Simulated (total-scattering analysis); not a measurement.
# The surroundings of an atom in amorphous Cu₆₈Ni₃₂

Amorphous Cu₆₈Ni₃₂ at 300 K, in a periodic box of 1000 atoms; classical molecular dynamics, EAM Cu-Ni potential (Onat and Durukanoglu, J. Phys.: Condens. Matter 26, 035404 (2014)). The density is 8.43 g/cm³. All curves are averages over 8.4 ps. How it was made: 1000 atoms placed at random at 7.95 g/cm³, melted at 2330 K for 8 ps, cooled at 50 K/ps. So fast a quench leaves no time for crystals.

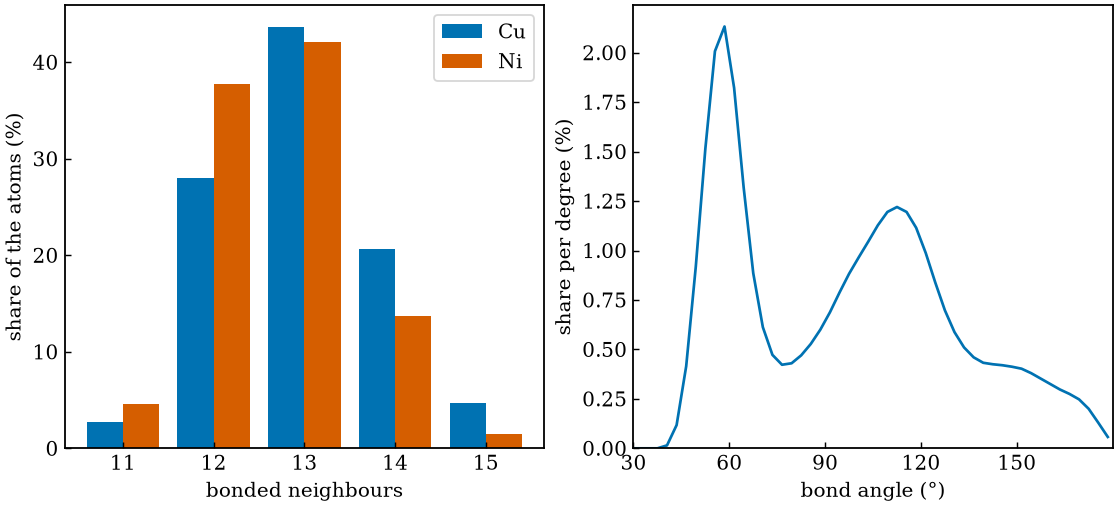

Two atoms count as bonded up to 3.34 Å for Cu–Cu, 3.34 Å for Cu–Ni and 3.22 Å for Ni–Ni, each the first minimum of its pair function. 44 % of the Cu atoms have 13 neighbours (12.97 on average). 42 % of the Ni atoms have 13 neighbours (12.70 on average). The angles between two bonds at an atom cluster around 58° and 112°. An angle near 60° belongs to three atoms that are all neighbours of one another, as in dense packings.

Values given without a source come from calculations.

Run time: 78 s on 1 thread of Arm Neoverse V2, shared host (LAMMPS, dynamics of 44897 steps in all, Cu169Ni81, 1000 atoms).
